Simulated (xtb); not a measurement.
C2H8Ge2NS: frequency calculation (part 1 of 2)

The run: frequency calculation of C2H8Ge2NS, multiplicity 2, SMILES C[C](=S)[GeH2][N][GeH3]. Method and program: GFN1-xTB (xtb 6.7.1).

The geometry was optimised with GFN1-xTB.

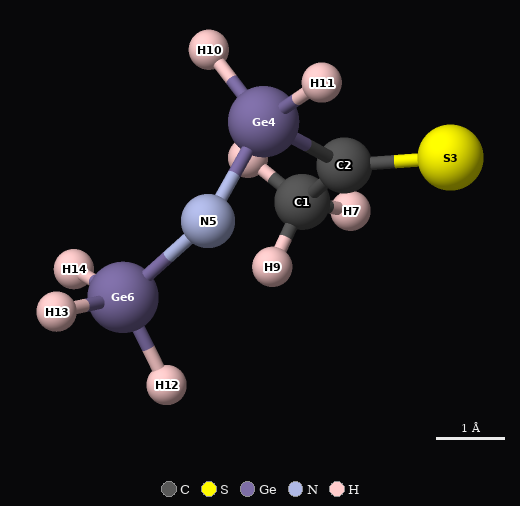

The structure as given in the input (ball-and-stick view, seen at a tilt; atoms are numbered from 1 in the order of the input). Sticks mark near contacts.

The input (struc.xyz):
```
14
C2H8Ge2NS
C     -0.230531    -1.207063     1.459046
C      1.113955    -0.928353     0.902328
S      2.487660    -1.036400     1.726236
Ge     1.235042    -0.394662    -1.019344
N      0.448795     1.235016    -1.109896
Ge    -1.291937     1.812900    -0.936924
H     -0.179729    -1.686036     2.435452
H     -0.799539    -1.834720     0.768590
H     -0.771123    -0.262610     1.557222
H      0.625007    -1.541513    -1.761926
H      2.675157    -0.282389    -1.346296
H     -1.415774     2.567247     0.342001
H     -1.510001     2.763341    -2.058679
H     -2.387002     0.795252    -0.957810
```

File detailed.inp:
```
$chrg 0
$spin 1
$hess
   step=0.05
$end
```

Launch command:
```bash
xtb struc.xyz -I detailed.inp --hess --gfn1 -P 1 | tee out.txt
```

Output:
```
* xtb version 6.7.1
   ID    Z sym.   atoms
    1    6 C      1, 2
    2   16 S      3
    3   32 Ge     4, 6
    4    7 N      5
    5    1 H      7-14

           -------------------------------------------------
          |                Calculation Setup                |
           -------------------------------------------------

          program call               : xtb struc.xyz -I detailed.inp --hess --gfn1 -P 1
          coordinate file            : struc.xyz
          omp threads                :                     1

########################################################################
[WARNING] Please study the warnings concerning your input carefully
-1- prog_main_parseArguments: The use of '--gfn1' is discouraged, please use '--gfn 1' next time
########################################################################

           -------------------------------------------------
          |                 G F N 1 - x T B                 |
           -------------------------------------------------

      * Hamiltonian:
        H0-scaling (s, p, d)           1.850000    2.250000    2.000000
        zeta-weighting                 0.000000
      * Dispersion:
        s8                             2.400000
        a1                             0.630000
        a2                             5.000000
        s9                             0.000000
      * Repulsion:
        kExp                           1.500000
        rExp                           1.000000
      * Coulomb:
        alpha                          2.000000
        third order                    atomic
        anisotropic                    false
      * Halogen bond correction:
        rad-scale                      1.300000
        damping                        0.440000

          ...................................................
          :                      SETUP                      :
          :.................................................:
          :  # basis functions                  58          :
          :  # atomic orbitals                  55          :
          :  # shells                           31          :
          :  # electrons                        35          :
          :  # halogen bonds                     0          :
          :  max. iterations                   250          :
          :  Hamiltonian                  GFN1-xTB          :
          :  restarted?                      false          :
          :  GBSA solvation                  false          :
          :  PC potential                    false          :
          :  electronic temp.          300.0000000     K    :
          :  accuracy                    1.0000000          :
          :  -> integral cutoff          0.2500000E+02      :
          :  -> integral neglect         0.1000000E-07      :
          :  -> SCF convergence          0.1000000E-05 Eh   :
          :  -> wf. convergence          0.2000000E-04 e    :
          :  Broyden damping             0.4000000          :
          :  net charge                          0          :
          :  unpaired electrons                  1          :
          ...................................................

 iter      E             dE          RMSdq      gap      omega  full diag
   1    -18.6136913 -0.186137E+02  0.639E+00    2.25       0.0  T
   2    -18.1741900  0.439501E+00  0.581E+00    0.25       1.0  T
   3    -18.4580032 -0.283813E+00  0.461E+00    2.08       1.0  T
   4    -18.6994202 -0.241417E+00  0.236E+00    2.16       1.0  T
   5    -18.7512558 -0.518356E-01  0.129E+00    1.81       1.0  T
   6    -18.7866396 -0.353838E-01  0.581E-01    1.45       1.0  T
   7    -18.7933425 -0.670287E-02  0.171E-01    1.56       1.0  T
   8    -18.7926379  0.704528E-03  0.196E-01    1.61       1.0  T
   9    -18.7937802 -0.114227E-02  0.553E-02    1.55       1.0  T
  10    -18.7938275 -0.473210E-04  0.902E-03    1.56       3.0  T
  11    -18.7938276 -0.555668E-07  0.651E-03    1.56       4.1  T
  12    -18.7938288 -0.124298E-05  0.220E-03    1.56      12.1  T
  13    -18.7938290 -0.133364E-06  0.386E-04    1.56      69.2  T
  14    -18.7938290 -0.301178E-08  0.786E-05    1.56     339.8  T
  15    -18.7938290 -0.596003E-10  0.168E-05    1.56    1586.2  T

   *** convergence criteria satisfied after 15 iterations ***

         #    Occupation            Energy/Eh            Energy/eV
      -------------------------------------------------------------
         1        2.0000           -0.8907702             -24.2391
       ...           ...                  ...                  ...
        12        2.0000           -0.4824680             -13.1286
        13        2.0000           -0.4770198             -12.9804
        14        2.0000           -0.4746032             -12.9146
        15        2.0000           -0.4527999             -12.3213
        16        2.0000           -0.4210127             -11.4563
        17        1.9999           -0.4126736             -11.2294
        18        1.0001           -0.3941789             -10.7262 (HOMO)
        19                         -0.3368307              -9.1656 (LUMO)
        20                         -0.2379382              -6.4746
        21                         -0.2236858              -6.0868
        22                         -0.1942917              -5.2869
        23                         -0.1822673              -4.9597
       ...                                ...                  ...
        55                          0.6112129              16.6319
      -------------------------------------------------------------
                  HL-Gap            0.0573482 Eh            1.5605 eV
             Fermi-level           -0.3844655 Eh          -10.4618 eV

 SCC (total)                   0 d,  0 h,  0 min,  0.143 sec
 SCC setup                      ...        0 min,  0.000 sec (  0.161%)
 Dispersion                     ...        0 min,  0.000 sec (  0.070%)
 classical contributions        ...        0 min,  0.000 sec (  0.052%)
 integral evaluation            ...        0 min,  0.047 sec ( 32.482%)
 iterations                     ...        0 min,  0.044 sec ( 30.424%)
 molecular gradient             ...        0 min,  0.048 sec ( 33.164%)
 printout                       ...        0 min,  0.005 sec (  3.620%)

         :::::::::::::::::::::::::::::::::::::::::::::::::::::
         ::                     SUMMARY                     ::
         :::::::::::::::::::::::::::::::::::::::::::::::::::::
         :: total energy             -18.641552464875 Eh    ::
         :: gradient norm              0.000039644033 Eh/a0 ::
         :: HOMO-LUMO gap              1.560523235394 eV    ::
         ::.................................................::
         :: SCC energy               -18.793828963645 Eh    ::
         :: -> electrostatic           0.053469601232 Eh    ::
         :: repulsion energy           0.158931056411 Eh    ::
         :: dispersion energy         -0.006654557642 Eh    ::
         :: halogen bond corr.         0.000000000000 Eh    ::
         :: add. restraining           0.000000000000 Eh    ::
         :: total charge              -0.000000000000 e     ::
         :::::::::::::::::::::::::::::::::::::::::::::::::::::

           -------------------------------------------------
          |                Numerical Hessian                |
           -------------------------------------------------
step length          :   0.05000
SCC accuracy         :   0.30000
Hessian scale factor :   1.00000
frozen atoms in %    :   0.00000    0
RMS gradient         :   0.00004
estimated CPU  time      0.07 min

writing file <hessian>.

 projected vibrational frequencies (cm⁻¹)
eigval :       -0.00    -0.00    -0.00    -0.00     0.00     0.00
eigval :       21.95    30.03    59.48    85.69   115.27   128.82
eigval :      180.62   249.17   331.23   357.95   451.21   477.55
eigval :      525.18   533.24   583.15   644.16   735.42   802.99
eigval :      824.87   834.87   842.95   884.10   936.39  1081.90
eigval :     1270.94  1329.80  1411.90  1423.15  2078.20  2099.37
eigval :     2148.98  2185.55  2222.79  2986.39  3013.92  3069.22
           -------------------------------------------------
          |                Property Printout                |
           -------------------------------------------------

    * Orbital Energies and Occupations

         #    Occupation            Energy/Eh            Energy/eV
      -------------------------------------------------------------
         1        2.0000           -0.8907701             -24.2391
       ...           ...                  ...                  ...
         6        2.0000           -0.5995135             -16.3136
         7        2.0000           -0.5663166             -15.4103
         8        2.0000           -0.5631381             -15.3238
         9        2.0000           -0.5390230             -14.6676
        10        2.0000           -0.4894632             -13.3190
        11        2.0000           -0.4857656             -13.2184
        12        2.0000           -0.4824680             -13.1286
        13        2.0000           -0.4770199             -12.9804
        14        2.0000           -0.4746033             -12.9146
        15        2.0000           -0.4528000             -12.3213
        16        2.0000           -0.4210128             -11.4563
        17        1.9999           -0.4126737             -11.2294
        18        1.0001           -0.3941790             -10.7262 (HOMO)
        19                         -0.3368306              -9.1656 (LUMO)
        20                         -0.2379382              -6.4746
        21                         -0.2236860              -6.0868
        22                         -0.1942918              -5.2869
        23                         -0.1822674              -4.9597
        24                         -0.1665380              -4.5317
        25                         -0.1577570              -4.2928
        26                         -0.1506132              -4.0984
        27                         -0.1385267              -3.7695
        28                         -0.1174280              -3.1954
        29                         -0.1141521              -3.1062
       ...                                ...                  ...
        55                          0.6112129              16.6320
      -------------------------------------------------------------
                  HL-Gap            0.0573484 Eh            1.5605 eV
             Fermi-level           -0.3844655 Eh          -10.4618 eV
```

The xtb run behind this (14 atoms in its input) took 5.5 s on one thread of Intel Xeon at 2.5 GHz (Skylake/Cascade Lake). The host was shared with other jobs, which can slow a run.
